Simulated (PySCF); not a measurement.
**What a change does: NMR shielding calculation on C3H9AlO**

System: C3H9AlO, SMILES C[CH2][AlH][O]C.
Method of run A: GIAO PBE0/STO-3G NMR shielding, non-relativistic, gas phase (PySCF 2.14.0).

The geometry comes from this level: PBE0-D3(BJ)/def2-SVP. Text and figures count atoms from 1; the logs count them from 0 in places.

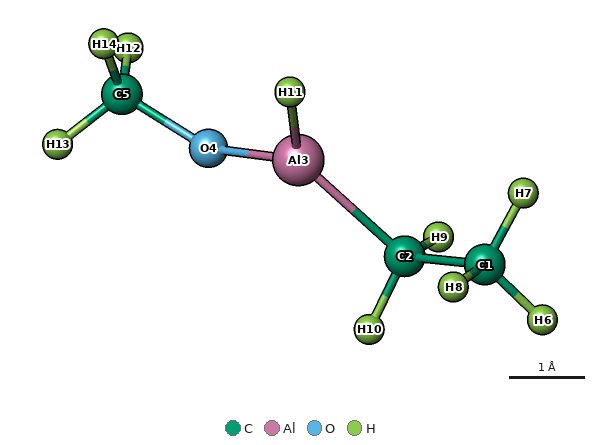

The structure as given in the input (ball-and-stick view, seen at a tilt; atoms are numbered from 1 in the order of the input). Sticks mark near contacts. Bond lengths as drawn: Al–C 1.96 Å, Al–H 1.59 Å, Al–O 1.70 Å, C–C 1.53 Å, C–H 1.10 to 1.11 Å and C–O 1.39 Å.

The input, run A:
```
{"job": {"kind": "nmr", "xc": "PBE0", "basis": "STO-3G", "pop": true}, "charge": 0, "multiplicity": 1}
C     -2.685076     0.268627    -0.079156
C     -1.340834    -0.129347    -0.689287
Al     0.233997     0.150957     0.435112
O      1.745190    -0.295841    -0.210047
C      3.078719    -0.279475     0.169535
H     -3.527233     0.080191    -0.765393
H     -2.896743    -0.285744     0.849548
H     -2.718603     1.339294     0.180912
H     -1.347714    -1.195992    -0.981737
H     -1.169788     0.411825    -1.638467
H      0.202323     0.760871     1.907391
H      3.497413    -1.302265     0.178466
H      3.683036     0.311166    -0.542289
H      3.238256     0.150364     1.177819
```

The first line tells a small driver script what to run in PySCF; the rest is the geometry in Å.

Launched with:
```bash
OMP_NUM_THREADS=1 python <driver script> task.json out
```

Hardware: 1 CPU thread, shared host.

Output (run A):
```
coarse grid: 11552 points
cycle   1  E = -431.6240013254  dE =  7.999e-02  |g| = 6.093e-01  |ddm| = 4.313e+00
cycle   2  E = -431.3520670757  dE =  2.719e-01  |g| = 1.196e+00  |ddm| = 2.275e+00
cycle   3  E = -431.7535683125  dE = -4.015e-01  |g| = 9.905e-02  |ddm| = 1.506e+00
cycle   4  E = -431.7563623015  dE = -2.794e-03  |g| = 4.092e-02  |ddm| = 1.968e-01
cycle   5  E = -431.7569071059  dE = -5.448e-04  |g| = 4.134e-03  |ddm| = 6.120e-02
cycle   6  E = -431.7569131877  dE = -6.082e-06  |g| = 1.366e-03  |ddm| = 8.335e-03
final grid: 105072 points
cycle   7  E = -431.7225672236  dE = -3.975e-06  |g| = 5.986e-03  |ddm| = 1.667e-02
cycle   8  E = -431.7225647258  dE =  2.498e-06  |g| = 6.584e-03  |ddm| = 1.613e-02
cycle   9  E = -431.7225780147  dE = -1.329e-05  |g| = 5.765e-04  |ddm| = 9.005e-03
cycle  10  E = -431.7225781309  dE = -1.163e-07  |g| = 3.197e-05  |ddm| = 8.764e-04
cycle  11  E = -431.7225781312  dE = -2.857e-10  |g| = 1.671e-05  |ddm| = 7.332e-05
converged SCF energy = -431.7225781312

GIAO shielding tensors (ppm)
atom      isotropic    diamagn.    paramagn.     s11        s22        s33       span
  0 C      215.652     241.102     -25.449    207.688    211.794    227.475     19.788
  1 C      227.472     248.132     -20.661    216.138    229.084    237.192     21.054
  2 Al     384.058     784.836    -400.779    333.450    393.826    424.896     91.446
  3 O      346.003     387.105     -41.103    175.177    381.615    481.215    306.038
  4 C      186.958     243.419     -56.461    164.915    166.466    229.494     64.580
  5 H       31.865      27.703       4.162     26.782     28.592     40.221     13.439
  6 H       32.071      29.803       2.268     27.338     29.427     39.448     12.110
  7 H       32.062      29.792       2.270     27.343     29.404     39.439     12.096
  8 H       32.618      32.302       0.315     26.882     30.517     40.455     13.573
  9 H       32.626      32.298       0.328     26.890     30.508     40.480     13.590
 10 H       29.982      33.479      -3.497     27.066     28.460     34.420      7.354
 11 H       30.564      28.949       1.615     26.622     27.780     37.289     10.667
 12 H       30.568      28.959       1.609     26.634     27.774     37.296     10.662
 13 H       30.800      29.963       0.837     27.252     28.736     36.411      9.159
```

For run B the input was changed thus:
```diff
-"basis": "STO-3G"
+"basis": "6-311+G(2d,p)"
```

What does this change do to the results?

The total energy of run B is 3399.5 kcal/mol lower, which measures the change of settings and not a stability. The HOMO goes from −3.69 to −7.51 eV. The LUMO goes from 5.15 to −0.67 eV. The dipole moment goes from 0.46 to 0.11 D. Of all shieldings, the largest change is that of O4, by −83.5 ppm. Diffuse functions give room to the loosely bound empty orbitals, which lowers the LUMO. The SCF takes 14 iterations against 11. The basis functions go from 38 to 197.

Output (run B):
```
coarse grid: 11552 points
cycle   1  E = -437.0104289647  dE =  1.736e-01  |g| = 8.000e-01  |ddm| = 2.896e+00
cycle   2  E = -436.7063259439  dE =  3.041e-01  |g| = 1.461e+00  |ddm| = 2.648e+00
cycle   3  E = -437.1333354865  dE = -4.270e-01  |g| = 1.562e-01  |ddm| = 2.256e+00
cycle   4  E = -437.1376363077  dE = -4.301e-03  |g| = 7.095e-02  |ddm| = 1.640e-01
cycle   5  E = -437.1388862572  dE = -1.250e-03  |g| = 7.842e-03  |ddm| = 6.580e-02
cycle   6  E = -437.1388998743  dE = -1.362e-05  |g| = 2.123e-03  |ddm| = 8.840e-03
cycle   7  E = -437.1389008399  dE = -9.657e-07  |g| = 7.329e-04  |ddm| = 1.976e-03
final grid: 105072 points
cycle   8  E = -437.1399341382  dE = -3.566e-05  |g| = 1.026e-02  |ddm| = 3.965e-02
cycle   9  E = -437.1399117900  dE =  2.235e-05  |g| = 1.487e-02  |ddm| = 1.531e-02
cycle  10  E = -437.1399544946  dE = -4.270e-05  |g| = 1.733e-03  |ddm| = 1.001e-02
cycle  11  E = -437.1399551001  dE = -6.055e-07  |g| = 2.128e-04  |ddm| = 1.384e-03
cycle  12  E = -437.1399551105  dE = -1.036e-08  |g| = 6.820e-05  |ddm| = 2.390e-04
cycle  13  E = -437.1399551115  dE = -1.017e-09  |g| = 2.248e-05  |ddm| = 6.664e-05
cycle  14  E = -437.1399551116  dE = -1.218e-10  |g| = 3.036e-06  |ddm| = 2.003e-05
converged SCF energy = -437.1399551116

GIAO shielding tensors (ppm)
atom      isotropic    diamagn.    paramagn.     s11        s22        s33       span
  0 C      178.267     239.477     -61.210    171.133    174.537    189.130     17.997
  1 C      185.451     246.705     -61.254    177.369    183.556    195.427     18.058
  2 Al     364.434     794.085    -429.651    294.131    337.707    461.465    167.334
  3 O      262.548     402.948    -140.400    141.027    299.655    346.961    205.933
  4 C      133.645     235.649    -102.003    104.773    110.312    185.851     81.078
  5 H       30.227      27.888       2.338     25.452     28.153     37.075     11.622
  6 H       30.616      28.695       1.921     26.389     28.740     36.717     10.328
  7 H       30.612      28.695       1.917     26.394     28.726     36.716     10.322
  8 H       31.326      31.499      -0.173     26.591     30.603     36.782     10.191
  9 H       31.328      31.491      -0.163     26.594     30.596     36.794     10.201
 10 H       26.453      28.619      -2.166     23.290     24.873     31.196      7.906
 11 H       27.737      28.019      -0.283     23.693     25.618     33.900     10.207
 12 H       27.741      28.024      -0.283     23.702     25.625     33.896     10.194
 13 H       27.494      27.071       0.424     23.717     25.530     33.235      9.518
```

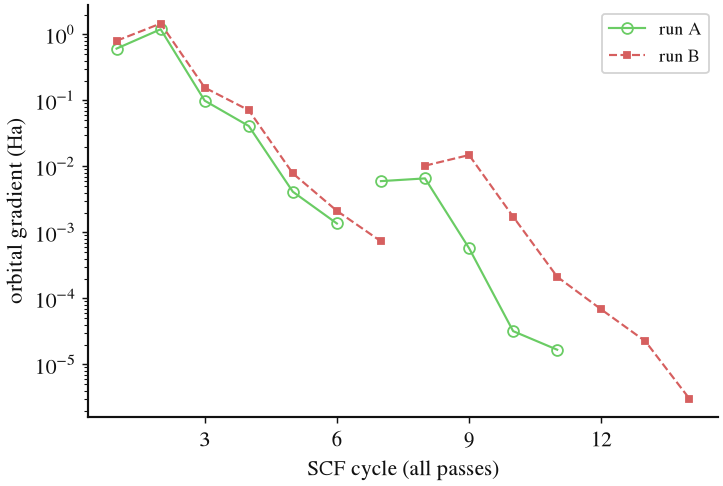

Convergence of the two runs: orbital gradient against the SCF cycle. A break in a curve parts two SCF passes (coarse and final grid). Run A takes 11 cycles in all, and run B takes 14.

The two runs side by side:

| quantity | run A | run B |
| --- | --- | --- |
| outcome | converged | converged |
| total energy (hartree) | −431.722578 | −437.139955 |
| HOMO (eV) | −3.69 | −7.51 |
| LUMO (eV) | 5.15 | −0.67 |
| dipole moment (D) | 0.46 | 0.11 |
| shielding of C1 (ppm) | 215.7 | 178.3 |
| shielding of C2 (ppm) | 227.5 | 185.5 |
| shielding of Al3 (ppm) | 384.1 | 364.4 |
| shielding of O4 (ppm) | 346.0 | 262.5 |
| shielding of C5 (ppm) | 187.0 | 133.6 |
| shielding of H11 (ppm) | 30.0 | 26.5 |
| shielding of H14 (ppm) | 30.8 | 27.5 |
| SCF iterations | 11 | 14 |
| basis functions | 38 | 197 |
| wall time (shared host) | 2.9 s | 21 s |

Hardware for the timed runs behind this: one thread of Arm Neoverse V1. The machines were shared with other jobs.
